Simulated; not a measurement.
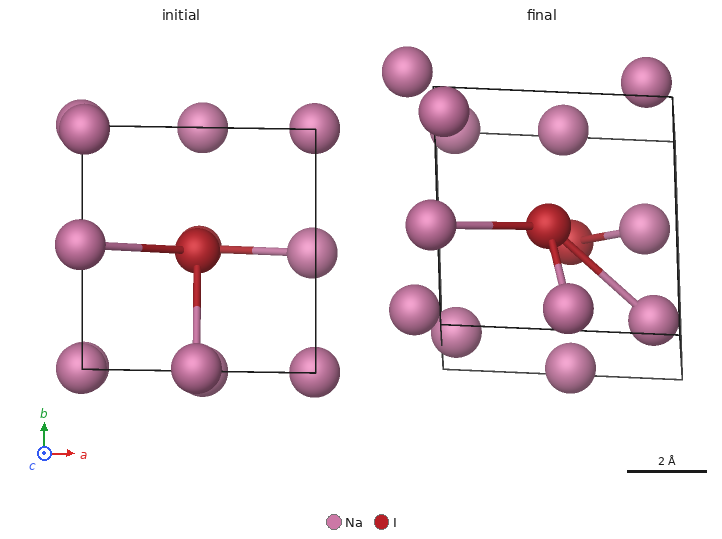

The structure of a crystal of Na4I (a generated structure, set up in P1) (coarse preliminary run) before (left) and after (right) a relaxation, at one scale.

A ball-and-stick model of the cell of the calculation, seen along the c axis.

Theory: DFT PBE, scalar-relativistic, plane waves, PAW. Set-up: plane-wave cutoff 420 eV; k-point mesh 4 × 4 × 2; occupations gaussian; smearing width 0.1 eV; no spin polarisation; cell and atoms relaxed; force threshold 0.015 eV/Å; at most 120 steps.

> What changed between the two?

The run was cut off at its time limit before the relaxation converged, so the last structure is only a point on the way. The atom that moves furthest relative to the cell is a Na atom (0.93 Å along [−1 1 0]). By element the largest moves are Na 0.93 Å, I 0.53 Å. The drawn cell changes as follows: a 5.971 → 6.124 Å (+2.6 %), b 6.241 → 6.159 Å (−1.3 %), c 11.836 → 12.263 Å (+3.6 %), α 87.3° → 76.2°, β 89.9° → 90.9°, γ 90.9° → 94.3°; the volume changes by +1.7 %. Some distances before and after: Na–Na 4.300 → 3.227 Å, I–Na 4.041 → 2.993 Å, I–Na 4.089 → 3.355 Å, I–Na 4.325 → 3.745 Å. The space group stays P1 (No. 1). The energy falls by 91.6 meV per atom in 6 geometry steps. Largest force component: 0.27 eV/Å at the start, 0.21 eV/Å at the end. The pressure goes from 0.15 to 0.07 GPa.

Cost: the PBE cell relaxation behind this (10 atoms in its input) was stopped at its time limit after 5.3 min of wall time on one thread of Arm Neoverse V2, with a peak memory of 0.74 GiB. The command was `dft run input.yaml --threads 1 --pin off --max-ram 2048MiB --backend cpu --events-out ev --progress --plain --runs-dir out`. The host was shared, and the program was a development build.
